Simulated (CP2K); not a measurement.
**UPBE/DZVP-MOLOPT-SR-GTH (core potential) run of BNH3 (SMILES B[NH])**

What is the vertical ionisation energy of BNH3 at UPBE/DZVP-MOLOPT-SR-GTH (core potential)? 

Program for the calculation: CP2K 2026.2.

1 further run of the same task is left out (set aside as unsound or not needed).

**1. The system as given**

The species is BNH3 (5 atoms), meant as a doublet with charge 0. SMILES: `B[NH]`. The shape is that of a PBE0-D4/def2-TZVP optimisation.

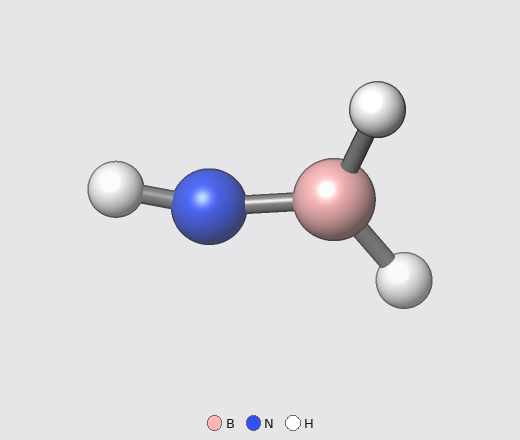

Viewed from a chosen angle; boron pink, nitrogen blue, hydrogen white.

**2. The energy at UPBE/DZVP-MOLOPT-SR-GTH (core potential)**

Contents of mol.inp:

```
&FORCE_EVAL
   METHOD Quickstep
   &DFT
      BASIS_SET_FILE_NAME BASIS_MOLOPT
      POTENTIAL_FILE_NAME GTH_POTENTIALS
      MULTIPLICITY 2
      LSD T
      # Quickstep
      &QS
         METHOD GPW
         EPS_DEFAULT 1.0E-10
      &END QS
      &MGRID
         CUTOFF 400
         REL_CUTOFF 50
         NGRIDS 4
      &END MGRID
      # isolated system
      &POISSON
         PERIODIC NONE
         POISSON_SOLVER MULTIPOLE
      &END POISSON
      &SCF
         SCF_GUESS ATOMIC
         EPS_SCF 1.0E-05
         MAX_SCF 40
         &OT
            MINIMIZER DIIS
            PRECONDITIONER FULL_ALL
         &END OT
         &OUTER_SCF
            EPS_SCF 1.0E-05
            MAX_SCF 2
         &END OUTER_SCF
      &END SCF
      &XC
         &XC_FUNCTIONAL PBE
         &END XC_FUNCTIONAL
      &END XC
      &PRINT
         &MOMENTS
            PERIODIC F
            REFERENCE COM
            MAX_MOMENT 1
         &END MOMENTS
         &MO_CUBES
            NLUMO 2
            NHOMO -1
            WRITE_CUBE F
         &END MO_CUBES
         &HIRSHFELD OFF
         &END HIRSHFELD
      &END PRINT
   &END DFT
   # structure
   &SUBSYS
      &CELL
         ABC 9.2 9.4 8.9
         PERIODIC NONE
      &END CELL
      &COORD
         B     -0.310800    -0.370100    -0.091600
         N      0.531200     0.655200    -0.019800
         H     -0.414800    -1.107400     0.862500
         H     -0.964100    -0.573100    -1.081900
         H      1.208400     1.321700     0.289300
      &END COORD
      &TOPOLOGY
         &CENTER_COORDINATES
         &END CENTER_COORDINATES
      &END TOPOLOGY
      &KIND B
         BASIS_SET DZVP-MOLOPT-SR-GTH-q3
         POTENTIAL GTH-PBE-q3
      &END KIND
      &KIND N
         BASIS_SET DZVP-MOLOPT-SR-GTH-q5
         POTENTIAL GTH-PBE-q5
      &END KIND
      &KIND H
         BASIS_SET DZVP-MOLOPT-SR-GTH-q1
         POTENTIAL GTH-PBE-q1
      &END KIND
   &END SUBSYS
&END FORCE_EVAL
&GLOBAL
   PROJECT mol
   RUN_TYPE ENERGY
   PRINT_LEVEL MEDIUM
&END GLOBAL
```

The run is started by

```
$ OMP_NUM_THREADS=1 cp2k.psmp -i mol.inp > mol.out 2>&1
```

What it wrote:

```text
CP2K| version string:                                       CP2K version 2026.2
[...]
 GLOBAL| Method name                                                        CP2K
[...]
 GLOBAL| Run type                                                         ENERGY
[...]
 DFT| Spin unrestricted (spin-polarized) Kohn-Sham calculation               UKS
 DFT| Multiplicity                                                             2
[...]
 DFT| Charge                                                                   0
[...]
 FUNCTIONAL| PBE:
 QS| Method:                                                                 GPW
[...]
 QS| Density cutoff [a.u.]:                                                200.0
[...]
 QS| Relative density cutoff [a.u.]:                                        25.0
[...]
                             - Atoms:                                          5
[...]
                             - Spherical basis functions:                     41
[...]
 Number of electrons:                                                          6
[...]
     1 OT DIIS     0.15E+00    3.6     0.13492637       -13.3896345118 -1.34E+01
[...]
    24 OT DIIS     0.15E+00    3.7     0.00000617       -14.4874662297 -2.45E-08
  *** SCF run converged in    24 steps ***
[...]
  Overlap energy of the core charge distribution:               0.00000669069148
  Self energy of the core charge distribution:                -35.14147970004859
  Core Hamiltonian energy:                                     10.79739807665719
  Hartree energy:                                              14.46705820052984
  Exchange-correlation energy:                                 -4.61044949749656
  Total energy:                                               -14.48746622966665
[...]
                     Mulliken Population Analysis
 #  Atom  Element  Kind  Atomic population (alpha,beta) Net charge  Spin moment
       1     B        1         1.603940     1.669859    -0.273799    -0.065919
       2     N        2         2.932796     2.072490    -0.005285     0.860306
       3     H        3         0.513917     0.398603     0.087480     0.115315
       4     H        3         0.503132     0.412591     0.084278     0.090541
       5     H        3         0.446216     0.446458     0.107326    -0.000243
 # Total charge and spin        6.000000     5.000000    -0.000000     1.000000
[...]
  Dipole moment [Debye]
    X=  0.8040942E+00 Y=  0.7630335E+00 Z=  0.4134379E+00  Total=      1.1830970
[...]
 HOMO - LUMO gap [eV] :    2.917065
 ENERGY| Total FORCE_EVAL ( QS ) energy [hartree]            -14.487466229666651
[...]
```

It took 99 s on 1 thread of AMD EPYC (Zen 3), shared host; peak memory 0.89 GiB.

**3. The singlet cation at the same level**

Contents of job.inp:

```
&GLOBAL
    PROJECT_NAME job
    RUN_TYPE ENERGY
    PRINT_LEVEL MEDIUM
&END GLOBAL

&FORCE_EVAL
    METHOD QUICKSTEP
    &DFT
        BASIS_SET_FILE_NAME BASIS_MOLOPT
        POTENTIAL_FILE_NAME GTH_POTENTIALS
        CHARGE 1
        ! Quickstep
        &QS
            METHOD GPW
            EPS_DEFAULT 1.0E-10
        &END QS
        ! real-space grids
        &MGRID
            CUTOFF 400
            REL_CUTOFF 50
            NGRIDS 4
        &END MGRID
        &POISSON
            PERIODIC NONE
            POISSON_SOLVER MULTIPOLE
        &END POISSON
        &SCF
            SCF_GUESS ATOMIC
            EPS_SCF 1.0E-06
            MAX_SCF 150
            ADDED_MOS 10
            &DIAGONALIZATION
                ALGORITHM STANDARD
            &END DIAGONALIZATION
            &MIXING
                METHOD BROYDEN_MIXING
                ALPHA 0.4
                NBUFFER 4
            &END MIXING
        &END SCF
        ! exchange and correlation
        &XC
            &XC_FUNCTIONAL PBE
            &END XC_FUNCTIONAL
        &END XC
        &PRINT
            &MOMENTS
                PERIODIC F
                REFERENCE COM
                MAX_MOMENT 1
            &END MOMENTS
            &MO ON
                ENERGIES T
                OCCUPATION_NUMBERS T
                NDIGITS 6
                &EACH
                    QS_SCF 0
                &END EACH
                ADD_LAST NUMERIC
            &END MO
            &HIRSHFELD OFF
            &END HIRSHFELD
        &END PRINT
    &END DFT
    &SUBSYS
        &CELL
            ABC 9.2 9.4 8.9
            PERIODIC NONE
        &END CELL
        &COORD
            B     -0.310800    -0.370100    -0.091600
            N      0.531200     0.655200    -0.019800
            H     -0.414800    -1.107400     0.862500
            H     -0.964100    -0.573100    -1.081900
            H      1.208400     1.321700     0.289300
        &END COORD
        &TOPOLOGY
            &CENTER_COORDINATES
            &END CENTER_COORDINATES
        &END TOPOLOGY
        &KIND B
            BASIS_SET DZVP-MOLOPT-SR-GTH-q3
            POTENTIAL GTH-PBE-q3
        &END KIND
        &KIND N
            BASIS_SET DZVP-MOLOPT-SR-GTH-q5
            POTENTIAL GTH-PBE-q5
        &END KIND
        &KIND H
            BASIS_SET DZVP-MOLOPT-SR-GTH-q1
            POTENTIAL GTH-PBE-q1
        &END KIND
    &END SUBSYS
&END FORCE_EVAL
```

The run is started by

```
$ OMP_NUM_THREADS=1 cp2k.psmp -i job.inp -o job.out
```

What it wrote:

```text
CP2K| version string:                                       CP2K version 2026.2
[...]
 GLOBAL| Method name                                                        CP2K
[...]
 GLOBAL| Run type                                                         ENERGY
[...]
 DFT| Spin restricted Kohn-Sham (RKS) calculation                            RKS
 DFT| Multiplicity                                                             1
[...]
 DFT| Charge                                                                   1
[...]
 FUNCTIONAL| PBE:
 QS| Method:                                                                 GPW
[...]
 QS| Density cutoff [a.u.]:                                                200.0
[...]
 QS| Relative density cutoff [a.u.]:                                        25.0
[...]
                             - Atoms:                                          5
[...]
                             - Spherical basis functions:                     41
[...]
 Number of electrons:                                                         10
[...]
     1 NoMix/Diag. 0.40E+00    2.4     0.93370451       -13.3043491833 -1.33E+01
[...]
    19 Broy./Diag. 0.40E+00    2.6     0.00000087       -14.1085820870  3.17E-05
  *** SCF run converged in    19 steps ***
[...]
  Overlap energy of the core charge distribution:               0.00000669069148
  Self energy of the core charge distribution:                -35.14147970004859
  Core Hamiltonian energy:                                     10.31435682306683
  Hartree energy:                                              14.95480008720582
  Exchange-correlation energy:                                 -4.23626598788461
  Total energy:                                               -14.10858208696908
[...]
                     Mulliken Population Analysis
 #  Atom  Element  Kind  Atomic population                           Net charge
       1     B        1          2.820907                              0.179093
       2     N        2          4.710282                              0.289718
       3     H        3          0.821660                              0.178340
       4     H        3          0.836611                              0.163389
       5     H        3          0.810539                              0.189461
 # Total charge                             10.000000                  1.000000
[...]
  Dipole moment [Debye]
    X= -0.2072580E+00 Y= -0.5030172E+00 Z=  0.3819204E+00  Total=      0.6647145
 ENERGY| Total FORCE_EVAL ( QS ) energy [hartree]            -14.108582086969077
[...]
```

It took 51 s on 1 thread of AMD EPYC (Zen 3), shared host; peak memory 1 GiB.

**4. Summary of results**

Level: UPBE/DZVP-MOLOPT-SR-GTH (core potential).

| quantity | value |
| --- | --- |
| doublet BNH3: total energy | -14.48747 Eh |
| doublet BNH3: dipole moment | 1.18 D |
| doublet BNH3: HOMO energy (highest over α and β) | -6.31 eV |
| doublet BNH3: LUMO energy (lowest over α and β) | -4.20 eV |
| doublet BNH3: ⟨S²⟩ | 0.756 |
| singlet cation: total energy | -14.10858 Eh |
| singlet cation: HOMO energy | -15.79 eV |
| singlet cation: LUMO energy | -14.21 eV |
| singlet cation: HOMO–LUMO gap | 1.58 eV |
| vertical ionisation energy (to the singlet cation) | 10.310 eV |

In words: The vertical ionisation energy comes to 10.31 eV (995 kJ/mol). Only the singlet of the ionised species was computed; a triplet could lie lower.
